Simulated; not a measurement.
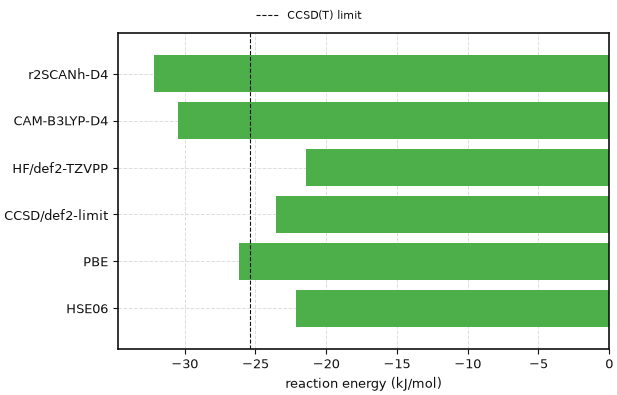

Electronic reaction energy of CH₆AlBO (OC[BH][AlH2]) + HF (F) → CH₅AlBF (FC[BH][AlH2]) + H₂O (O) (SMILES in brackets) at several levels (functionals in def2-TZVPP unless a basis is named), isolated molecules at PBE0-D4 triple-zeta geometries, minima by their frequencies, no zero-point or thermal terms. The line is frozen-core CCSD(T) at the basis limit (MP2 extrapolated from triple and quadruple zeta, plus CCSD(T) less MP2 in a smaller set). No dispersion term is added to PBE and HSE06.

Q: Which level comes closest to the line (CCSD(T) limit), and which misses most?

A: Closest PBE (−26.2 kJ/mol), against −25.4 kJ/mol; farthest r2SCANh-D4 (−32.1 kJ/mol).

Q: Give the values.

A:
```csv
level,kJ/mol,less CCSD(T) limit
r2SCANh-D4,−32.1,−6.8
CAM-B3LYP-D4,−30.4,−5.1
HF/def2-TZVPP,−21.4,3.9
CCSD/def2-limit,−23.6,1.8
PBE,−26.2,−0.8
HSE06,−22.1,3.2
CCSD(T) limit,−25.4,0.0
```

Known limits of this run: one conformer of each flexible molecule.
